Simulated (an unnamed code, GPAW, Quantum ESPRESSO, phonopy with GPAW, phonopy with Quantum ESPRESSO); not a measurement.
# Na3SI (Pm-3m): zone-centre modes from displaced atoms

Is this structure of Na3SI (Pm-3m) stable at the zone centre, and do the programs agree?

Main program and level: unnamed code; DFT PBE, scalar-relativistic, plane waves, PAW (first level).

The structure was built from a prototype and need not be the compound's stable phase.

### 1. Starting point

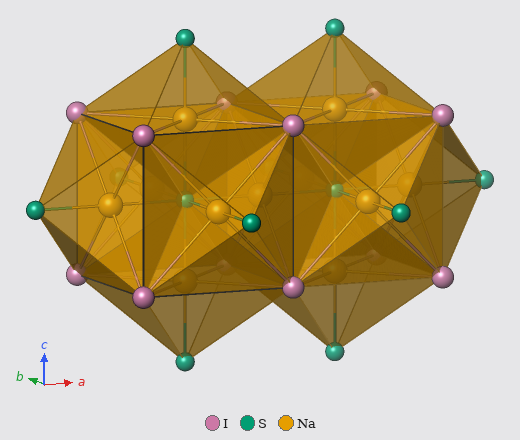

The starting structure, seen slightly off an axis (iodine pink, sulfur teal, sodium orange). 2×1×1 cells are drawn. Some periodic images of atoms are drawn too.

### 2. A probe with smearing

A cheap run with smearing and empty bands tells whether the crystal has a gap, which sets the smearing width and the k meshes later on.

The input, input.yaml:

```yaml
crystal:
  lattice:
    - [5.434, 0.0, 0.0]
    - [0.0, 5.434, 0.0]
    - [0.0, 0.0, 5.434]
  atoms:
    - { symbol: I, position: [0.0, 0.0, 0.0] }
    - { symbol: S, position: [0.5, 0.5, 0.5] }
    - { symbol: Na, position: [0.5, 0.5, 0.0] }
    - { symbol: Na, position: [0.5, 0.0, 0.5] }
    - { symbol: Na, position: [0.0, 0.5, 0.5] }
kpoints:
  mp_grid: { grid: [4, 4, 4] }
hamiltonian:
  xc: pbe
scf:
  occupations: { method: gaussian, width: 0.1 }
output:
  forces: true
  stress: true
  eigenvalues: true
```

On the command line:

```
$ dft run input.yaml --threads 2 --pin off --max-ram 5120MiB --backend cpu --events-out ev --progress --plain --runs-dir out
```

Numbers of over 12 decimals in the logs are rounded to 6 here.

The program printed:

```text
Engine: dft, aarch64-unknown-linux-gnu
Pseudopotentials: kind: paw
Pseudopotential: I, paw, valence charge 17, recommended cutoff 420 eV (normal), I.paw
Pseudopotential: S, paw, valence charge 6, recommended cutoff 420 eV (normal), S.paw
Pseudopotential: Na, paw, valence charge 9, recommended cutoff 420 eV (normal), Na.paw
Functional definition: PBE
  parameter kappa = 0.804
  parameter beta = 0.066725
  exchange = pbe_x(kappa = kappa, mu = beta*pi^2/3)
  correlation = pbe_c(beta = beta)
Crystal: 5 atoms, lattice volume = 160.457 Å³
Basis set: ecut = 420 eV, 3119 PW (Γ), exchange–correlation on 80×80×80 points (8 copies of the dense FFT grid, shifted against one another)
Bands: 30, of which v1, the nominal top of the filled ones, is band 25 counted from 1 (24 counted from 0)
Symmetry: 48 space group operations
Space group: Pm-3m (ITA 221), of the structure as read, at distance tolerance 5.4e-5 Å
k-points: 10 of 64
[...]
Σ components = -12879.800824   (vs F -12879.800824, Δ=0.00e0)
--- Forces (eV/Å), atoms counted from 1 ---
  atom   1  I      0.00000000     0.00000000    -0.00000000
  atom   2  S      0.00000000     0.00000000     0.00000000
  atom   3  Na     0.00000000    -0.00000000    -0.00000000
  atom   4  Na    -0.00000000    -0.00000000    -0.00000000
  atom   5  Na     0.00000000     0.00000000     0.00000000
  max |Σ_I F_I| component: 5.46e-29 eV/Å
--- Stress (GPa, compression-positive) ---
       -1.022720       0.000000       0.000000
        0.000000      -1.022720       0.000000
        0.000000       0.000000      -1.022720
  P = ⅓ Tr σ = -1.0227 GPa (-10.227 kbar)
--- Band table (eV; the first three rows and the last of 10) ---
  k-point 0: bands = [... 21 lower, 0.4864, 1.6889, 1.6889, 1.6889, 4.0612, 6.1547, 6.1547, 9.0717]
  k-point 1: bands = [... 21 lower, 0.5773, 1.2456, 1.5838, 1.5838, 4.9101, 6.4476, 6.7230, 8.7120]
  k-point 2: bands = [... 21 lower, 0.6937, 0.9160, 1.4523, 1.4523, 6.1117, 6.6278, 7.0017, 8.0240]
  k-point 9: bands = [... 21 lower, 0.2837, 1.0052, 1.0052, 1.0052, 7.4347, 7.4347, 7.4347, 7.9040]
[key lines of the parts left out:]
SCF converged after 8 iterations
Free energy (F): -12879.800824 eV
Fermi energy:    2.877365 eV
```

It took 1.5 s on 2 threads of Arm Neoverse V2, shared host; peak memory 0.39 GiB.

Worked out from the results:

```yaml
pressure: -1.023 GPa
gap_on_the_k_mesh: 2.372 eV
volume_per_atom: 32.09 Å³
```

A gap of 2.4 eV opens on this mesh, so the crystal is taken as an insulator; the start stands at -1.0 GPa.

### 3. Relaxing the cell and atoms

Harmonic phonons need atoms free of forces, and the cell at zero pressure is wanted, so the reference level first brings cell and atoms to rest.

input.yaml: that of step 2 with these lines changed.

```diff
@@ -16,3 +16,3 @@
 scf:
-  occupations: { method: gaussian, width: 0.1 }
+  occupations: { method: gaussian, width: 0.02 }
 output:
@@ -21 +21,6 @@
   eigenvalues: true
+relax:
+  adjacent_minimum: "off"
+  f_tol: 0.005
+  max_steps: 80
+  cell: { stress_tol: 0.05 }
```

The program printed:

```text
[...]
Crystal: 5 atoms, lattice volume = 160.457 Å³
Basis set: ecut = 420 eV, 3119 PW (Γ), exchange–correlation on 80×80×80 points (8 copies of the dense FFT grid, shifted against one another)
Bands: 30, of which v1, the nominal top of the filled ones, is band 25 counted from 1 (24 counted from 0)
Symmetry: 48 space group operations
[...]
k-points: 10 of 64
[...]
SCF iter   1: F=—  HF=-12879.804142 eV  |F-HF|=—  |Δ(HF+E_count)|=         —  Δρ=5.35e-4  dr2=1.06e-3  ethr=1.77e-3  ⟨swp⟩=8.9  Hψ=1433  notcnv=0
[...]
SCF iter   8: F=-12879.800824 eV  HF=-12879.800824 eV  |F-HF|=1.49e-9  |Δ(HF+E_count)|=   9.63e-8  Δρ=1.50e-6  dr2=7.24e-9  ethr=2.00e-10  ⟨swp⟩=8.2  Hψ=1519  notcnv=0
SCF 1 converged in 8 iterations: F = -12879.800824 eV  dr2 = 7.24e-9
[...]
relax step   1: F+E_penalty+E_count = -12879.80082414 eV  Δ(F+E_penalty+E_count) = +0.000e0 eV  max|allowed force component| = 5.901e-29 eV/Å  Δτ_max = 0.0000 Å  P = -1.023 GPa  Ω = 160.457 Å³  (8 SCF iters, dr2 threshold 1.00e-7 eV, accepted)
[...]
relax step   2: F+E_penalty+E_count = -12879.82190964 eV  Δ(F+E_penalty+E_count) = -2.109e-2 eV  max|allowed force component| = 8.947e-30 eV/Å  Δτ_max = 0.0000 Å  P = -0.634 GPa  Ω = 156.436 Å³  energy of the carried Pulay correction = +1.766e-4 eV  (6 SCF iters, dr2 threshold 5.00e-7 eV, accepted)
[...]
relax step   4: F+E_penalty+E_count = -12879.83347475 eV  Δ(F+E_penalty+E_count) = -1.161e-4 eV  max|allowed force component| = 4.449e-29 eV/Å  Δτ_max = 0.0000 Å  P = -0.005 GPa  Ω = 150.939 Å³  energy of the carried Pulay correction = +4.254e-4 eV  (6 SCF iters, dr2 threshold 1.51e-8 eV, accepted)
[...]
relax step   5: F+E_penalty+E_count = -12879.83294599 eV  Δ(F+E_penalty+E_count) = +5.288e-4 eV  max|allowed force component| = 5.175e-29 eV/Å  Δτ_max = 0.0000 Å  P = -0.002 GPa  Ω = 150.939 Å³  stress off target by 1.58e-3 GPa  SCF on the basis re-selected at this cell (its energy is not comparable with the rows above)  (6 SCF iters)
basis re-selected at this cell: Δ(F+E_penalty+E_count) = +5.288e-4 eV, ΔP = +0.003 GPa vs the last step (what re-selecting the basis moved, of the pressure what is left beyond the Pulay correction that the steps carried, after the strain that the cell walked since its last selection, with what the two solves' SCF thresholds leave and, on support functions, any second-order correction that the steps lacked; it is no measure of the basis error at this ecutwfc). The dense FFT grid was sized anew with the basis: this SCF ran on 36×36×36 points, the steps before it on 40×40×40, so part of this shift can come from that change (see relax.cell in the input reference). [rest of the remark cut]
SCF converged after 6 iterations
Free energy (F): -12879.832946 eV
[...]
Internal energy: -12879.832946 eV  (E = F + TS)
E sigma→0 (E₀):  -12879.832946 eV
Fermi energy:    3.345010 eV
[...]
--- Stress (GPa, compression-positive) ---
       -0.001577       0.000000      -0.000000
        0.000000      -0.001577       0.000000
       -0.000000       0.000000      -0.001577
  P = ⅓ Tr σ = -0.0016 GPa (-0.016 kbar)
--- Band table (eV; the first three rows and the last of 10) ---
  k-point 0: bands = [... 21 lower, 0.8068, 2.0991, 2.0991, 2.0991, 4.5907, 6.5826, 6.5826, 9.5246, ... 1 higher]
  k-point 1: bands = [... 21 lower, 0.9078, 1.6147, 1.9778, 1.9778, 5.4843, 6.8787, 7.2380, 9.2035, ... 1 higher]
  k-point 2: bands = [... 21 lower, 1.0400, 1.2535, 1.8243, 1.8243, 6.6695, 7.3417, 7.4084, 8.6435, ... 1 higher]
  k-point 9: bands = [... 21 lower, 0.5814, 1.3371, 1.3371, 1.3371, 7.9953, 7.9953, 7.9953, 8.5219, ... 1 higher]
--- Relaxed structure (4 steps of the walk, 4 accepted, 1 SCFs on fresh bases) ---
  F+E_penalty+E_count = -12879.83294599 eV   max|allowed force component| = 5.175e-29 eV/Å   (the final SCF, on the basis selected at the relaxed cell)
  cell:  # Å, volume = 150.9395 Å³
    - [5.324363, 0, 0]
    - [0, 5.324363, 0]
    - [0, 0, 5.324363]
  atoms:
    - { symbol: I, position: [0, 0, 0] }
    - { symbol: S, position: [0.500000, 0.500000, 0.500000] }
    - { symbol: Na, position: [0.500000, 0.500000, 0] }
    - { symbol: Na, position: [0.500000, 0, 0.500000] }
    - { symbol: Na, position: [0, 0.500000, 0.500000] }
```

Wall time 7.4 s (2 threads); peak memory 0.4 GiB; 14 s of CPU time.

Relaxation path:

```tsv
step	energy less that of the first step (eV)	largest force component (eV/Å)	pressure (GPa)	volume (Å³)
1	0.0000	0.0000	-1.02	160.46
2	-0.0211	0.0000	-0.63	156.44
3	-0.0325	0.0000	0.08	150.29
4	-0.0327	0.0000	-0.01	150.94
5*	-0.0321	0.0000	0.00	150.94
```

Relaxation steps marked * repeat the geometry before them on a plane-wave basis chosen anew for their cell, so energy and pressure can jump there.

The run keeps the 48 symmetry operations that it works with, so distortions that break them were not tested.

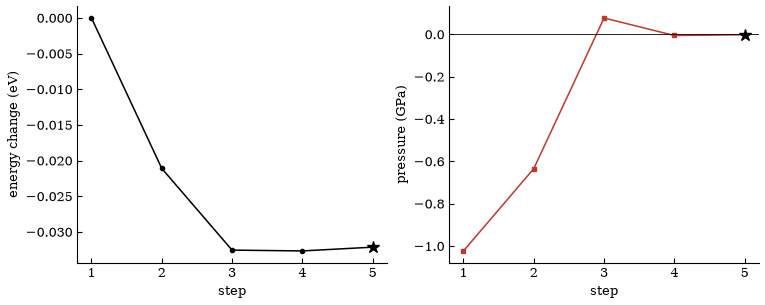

Energy and pressure along the relaxation. Stars mark steps on a basis chosen anew.

```tsv
conventional cell, symmetrised	before	after	change
a (Å)	5.434	5.324	-2.0 %
b (Å)	5.434	5.324	-2.0 %
c (Å)	5.434	5.324	-2.0 %
volume (Å³/atom)	32.09	30.19	-5.9 %
```

Numbers from this step:

```yaml
pressure: -0.001577 GPa
gap_on_the_k_mesh: 2.492 eV
volume_per_atom: 30.19 Å³
```

### 4. Tight relaxation

Linear response wants forces and stress near zero, so the relaxation is tightened. Mesh or smearing change with it, which can move the cell a little.

The input, input.yaml:

```yaml
crystal:
  lattice:
    - [5.324362545, 0.0, 0.0]
    - [0.0, 5.324362545, 0.0]
    - [0.0, 0.0, 5.324362545]
  atoms:
    - { symbol: I, position: [0.0, 0.0, 0.0] }
    - { symbol: S, position: [0.5, 0.5, 0.5] }
    - { symbol: Na, position: [0.5, 0.5, 0.0] }
    - { symbol: Na, position: [0.5, 0.0, 0.5] }
    - { symbol: Na, position: [0.0, 0.5, 0.5] }
kpoints:
  mp_grid: { grid: [4, 4, 4] }
hamiltonian:
  xc: pbe
scf:
  occupations: { method: fixed }
output:
  forces: true
  stress: true
  eigenvalues: true
  write_density: true
  write_potential: true
  elf: true
  volumetric_format: npy
relax:
  adjacent_minimum: "off"
  f_tol: 0.001
  max_steps: 60
  cell: { stress_tol: 0.01 }
```

The program printed:

```text
[...]
Crystal: 5 atoms, lattice volume = 150.939 Å³
Basis set: ecut = 420 eV, 2945 PW (Γ), exchange–correlation on 72×72×72 points (8 copies of the dense FFT grid, shifted against one another)
Bands: 30, of which v1, the nominal top of the filled ones, is band 25 counted from 1 (24 counted from 0)
Symmetry: 48 space group operations
[...]
k-points: 10 of 64
[...]
SCF iter   1: F=—  HF=-12879.836982 eV  |F-HF|=—  |Δ(HF+E_count)|=         —  Δρ=8.39e-4  dr2=3.70e-3  ethr=1.77e-3  ⟨swp⟩=5.4  Hψ=1075  notcnv=0  defer=26
[...]
SCF iter   7: F=-12879.832946 eV  HF=-12879.832946 eV  |F-HF|=1.90e-8  |Δ(HF+E_count)|=   1.98e-8  Δρ=3.04e-6  dr2=1.60e-8  ethr=2.00e-10  ⟨swp⟩=16.0  Hψ=2558  notcnv=0
SCF 1 converged in 7 iterations: F = -12879.832946 eV  dr2 = 1.60e-8
  Residual-converged pass: ⟨swp⟩=1.0  Hψ=340  notcnv=0  max |occ|·‖R‖ = 7.0e-9 eV (tolerance 1.0e-8 eV)  dr2=1.60e-8  dr2_onsite=3.73e-9  max |Δocc| = 0.0e0
[...]
relax step   1: F+E_penalty+E_count = -12879.83294599 eV  Δ(F+E_penalty+E_count) = +0.000e0 eV  max|allowed force component| = 1.657e-28 eV/Å  Δτ_max = 0.0000 Å  P = -0.002 GPa  Ω = 150.939 Å³  (7 SCF iters, dr2 threshold 1.00e-7 eV, accepted)
[...]
SCF 2 converged in 8 iterations: F = -12879.832946 eV  dr2 = 2.76e-13
relax step   2: F+E_penalty+E_count = -12879.83294599 eV  Δ(F+E_penalty+E_count) = -8.558e-9 eV  max|allowed force component| = 2.166e-28 eV/Å  Δτ_max = 0.0000 Å  P = -0.002 GPa  Ω = 150.939 Å³  stress off target by 1.58e-3 GPa  SCF on the basis re-selected at this cell (its energy is not comparable with the rows above)  (8 SCF iters)
basis re-selected at this cell: Δ(F+E_penalty+E_count) = -8.558e-9 eV, ΔP = -0.000 GPa vs the last step (what re-selecting the basis moved, of the pressure what is left beyond the Pulay correction that the steps carried, after the strain that the cell walked since its last selection, with what the two solves' SCF thresholds leave and, on support functions, any second-order correction that the steps lacked; it is no m [...]
SCF converged after 8 iterations
Free energy (F): -12879.832946 eV
[...]
Internal energy: -12879.832946 eV  (E = F + TS)
E sigma→0 (E₀):  -12879.832946 eV
Fermi energy:    2.099108 eV
[...]
--- Stress (GPa, compression-positive) ---
       -0.001578      -0.000000       0.000000
       -0.000000      -0.001578       0.000000
        0.000000       0.000000      -0.001578
  P = ⅓ Tr σ = -0.0016 GPa (-0.016 kbar)
--- Band table (eV; the first three rows and the last of 10) ---
  k-point 0: bands = [... 21 lower, 0.8068, 2.0991, 2.0991, 2.0991, 4.5907, 6.5826, 6.5826, 9.5246, ... 1 higher]
  k-point 1: bands = [... 21 lower, 0.9078, 1.6147, 1.9778, 1.9778, 5.4843, 6.8787, 7.2380, 9.2035, ... 1 higher]
  k-point 2: bands = [... 21 lower, 1.0400, 1.2535, 1.8242, 1.8242, 6.6695, 7.3417, 7.4084, 8.6435, ... 1 higher]
  k-point 9: bands = [... 21 lower, 0.5814, 1.3371, 1.3371, 1.3371, 7.9953, 7.9953, 7.9953, 8.5219, ... 1 higher]
--- Relaxed structure (1 steps of the walk, 1 accepted, 1 SCFs on fresh bases) ---
[...]
cell:  # Å, volume = 150.9395 Å³
    - [5.324362545, 0.0, 0.0]
    - [0.0, 5.324362545, 0.0]
    - [0.0, 0.0, 5.324362545]
  atoms:
    - { symbol: I, position: [0.0, 0.0, 0.0] }
    - { symbol: S, position: [0.500000, 0.500000, 0.500000] }
    - { symbol: Na, position: [0.500000, 0.500000, 0.0] }
    - { symbol: Na, position: [0.500000, 0.0, 0.500000] }
    - { symbol: Na, position: [0.0, 0.500000, 0.500000] }
```

Wall time 3.3 s (2 threads); peak memory 0.4 GiB.

Little changed from the start: no atom moved by 0.005 Å and no cell edge by 0.1 %.

Numbers from this step:

```
pressure : -0.001578 GPa
```

The pressure is down to 0.002 GPa, small enough for phonons.

[end of part 1 of 3]

[Host names and launcher messages were left out of these logs when they were recorded.]

[Logs are printed without paths, hosts, clocks, repeated set-up lines and the standing remarks that a program may print on its own settings, such as how far it seeks lower states.]

[Hosts, paths, dates, database ids (printed as entryN), source tags and the programs' standing remarks are cut or masked in the printed files.]

[This study's Quantum ESPRESSO runs used version 7.5.]
